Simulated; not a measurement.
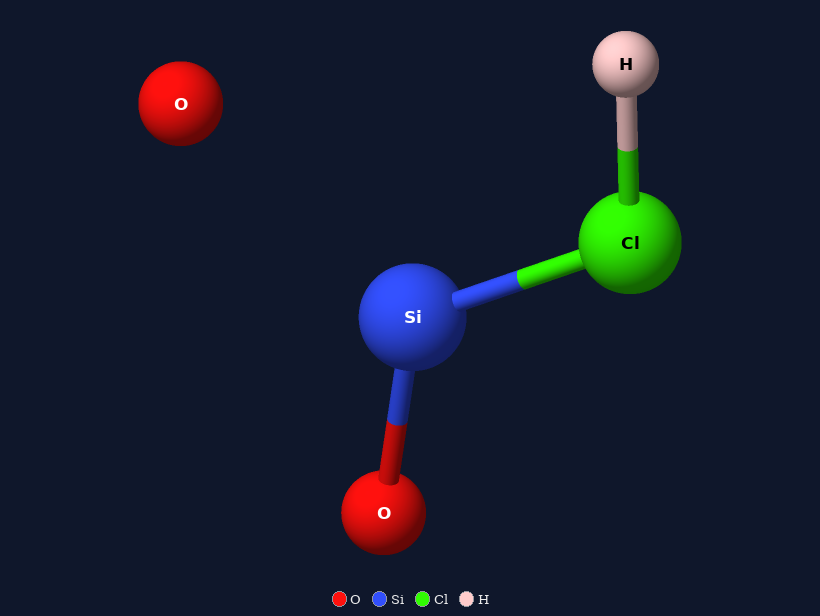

The picture shows the input geometry.

Input file:

```yaml
crystal:
  periodic: [false, false, false]
  atoms:
    - {symbol: O, position_ang: [-0.788270, -1.693851, 0.753118]}
    - {symbol: Si, position_ang: [-0.305839, -0.405664, 0.141399]}
    - {symbol: O, position_ang: [-1.433856, 0.839641, -0.980641]}
    - {symbol: Cl, position_ang: [1.174841, 0.212612, 0.263569]}
    - {symbol: H, position_ang: [1.421660, 1.368119, -0.346992]}
basis:
  gaussian: {orbitals: def2-SVP}
hamiltonian: {xc: pbe, dispersion: d4}
relax: {f_tol: 0.03, max_steps: 250}
```

Command:

```sh
dft run in.yaml --threads 2 --pin off --events-out ev --progress --plain --max-ram 4352MiB
```

What the program printed (its end):

```
735 factors; their error is unknown
mean field -24489.97033671 eV, -899.9898099761 hartree, gradient 7.4e-5 eV, S^2 0.000000; 1 other end points of the search recorded, 0 dependent functions left out
the calculation of the forces begins
reference -24489.97036147 eV, -899.9898108858 hartree; 24, 24 occupied and 45, 45 virtual orbitals, 735 factors
Total energy: -24490.09016171 eV, -899.9942134636 hartree
Atom 0 at    -0.974894    -1.613852     0.644817 Å, force     0.007619     0.007730    -0.000899 eV/Å
Atom 1 at    -0.141913    -0.400637     0.193596 Å, force    -0.009478     0.000664    -0.009544 eV/Å
Atom 2 at    -0.661100     0.856045    -0.739256 Å, force     0.006330    -0.011268     0.014806 eV/Å
Atom 3 at     1.837545    -0.062437     0.652307 Å, force    -0.001604    -0.003961     0.004150 eV/Å
Atom 4 at     0.008897     1.541738    -0.921011 Å, force    -0.002867     0.006835    -0.008514 eV/Å
Dipole moment:     0.448656     0.678405    -0.255563 e Å
```

Timing: the calculation behind this (5 atoms in its input) took 29 s on 2 threads of Arm Neoverse V1. The host was shared, so the time is rough. The program was a development build.
